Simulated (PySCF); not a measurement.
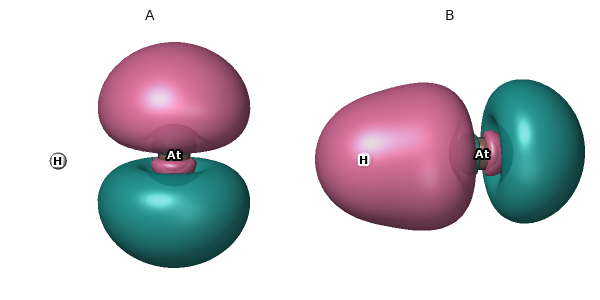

The picture shows: HAt (charge −1, doublet). Two frontier β-spin orbitals, each drawn at the value that holds 80 % of its norm (teal and pink are the two phases), in no order; of a degenerate pair one member is drawn.

Core potentials replace the inner electrons of At.

These are results of PySCF 2.14.0, PBE0/aug-cc-pVDZ(-PP), non-relativistic Hamiltonian with scalar-relativistic core potentials where named, at a bond length of 2.338 Å, not measurements.

Label each orbital by symmetry, say whether it is occupied, and order them by energy.

Answer. Orbital B: σ, occupied in this spin, −2.39 eV; mainly on At (75 %).
Orbital A: π, occupied in this spin, −1.51 eV; almost wholly on At.
